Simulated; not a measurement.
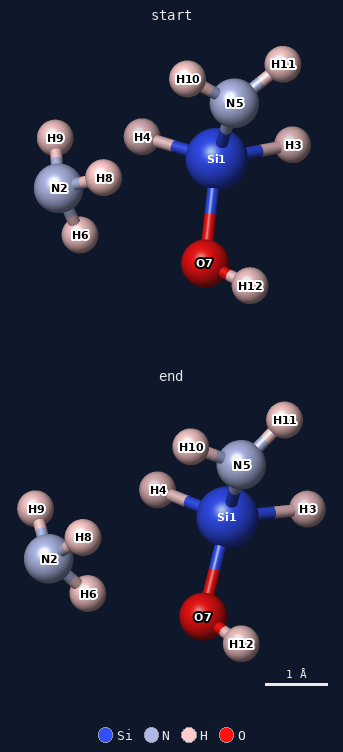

The structure of SiN₂H₈O before (top) and after (bottom) a relaxation, at one scale.

Style: ball-and-stick. Shown at a tilt.

The run was meant to prepare an end point of a later path (reaction) calculation, from a guessed geometry; whether the relaxed structure still is that end point isn't judged here.

The calculation used RKS PBE0-D4/cc-pVDZ. Settings: no spin polarisation; force threshold 0.03 eV/Å; at most 50 steps.

Question: What changed between the two?

Answer: After 9 geometry steps the energy has fallen by 0.099 eV. The largest force component goes from 0.97 to 0.028 eV/Å. The forces were under the threshold at step 6 (counted from 0), but the run went on from there. The atom that moves furthest after the best rigid fit is H8 (0.42 Å). Largest moves by element: H 0.42 Å, N 0.27 Å, Si 0.22 Å, O 0.16 Å. Among the contacts that change: Si1–O7 1.735 → 1.691 Å, Si1–H4 1.491 → 1.495 Å. Among the angles between lasting bonds that change: N5–Si1–O7 114.0° → 110.9°, H3–Si1–O7 108.9° → 111.9°, Si1–N5–H10 121.1° → 118.3°. The run took 10 s on 2 threads of AMD EPYC 9R45 96-Core Processor (Zen 5), on a shared host, peak memory 0.22 GiB.
